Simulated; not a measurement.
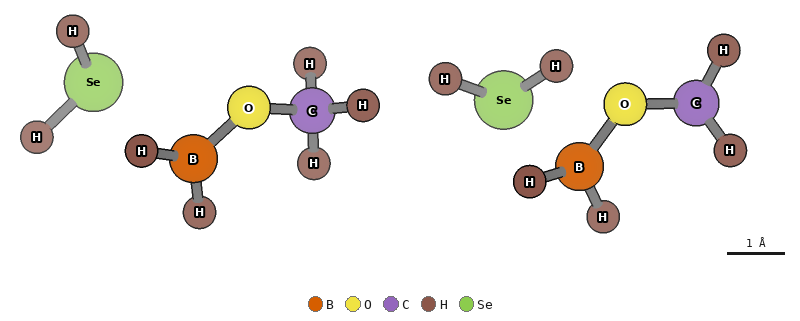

Two geometries of CH7BOSe (started from a transition state, displaced along its imaginary mode), drawn at one scale. One is the start of a relaxation, the other its converged end. A ball-and-stick model, seen at a tilt.

Method: RKS PBE0-D4/def2-TZVP. (force threshold 0.005 eV/Å; at most 200 steps)

Which geometry has the lower energy?

Answer. The left one is the relaxed one. The largest move after the best rigid fit is that of an H atom, 1.61 Å. Largest moves by element: H 1.61 Å, B 0.50 Å, O 0.46 Å, Se 0.45 Å, C 0.32 Å. Near-neighbour distances that change, for instance: B–Se 2.389 → 3.174 Å, O–Se 2.871 → 3.646 Å, H–Se 1.366 → 1.467 Å, B–O 1.410 → 1.345 Å. Bond angles that change, for instance: B–O–C 115.3° → 121.6°, H–B–H 117.9° → 122.4°, O–C–H 113.2° → 109.2°. Among other motions, groups turn about C–O by about 55°. Over 49 accepted moves (55 points after the start) the energy falls by 17.8 kcal/mol. Largest force component: 3.2 eV/Å at the start, 0.0036 eV/Å at the end. The line search rejected the trial steps at points 2, 13, 15, 21, 26, 36 of the run, counted from 0. The run took 54 s on 8 threads of Intel Xeon 6975P-C, with other jobs on the host.
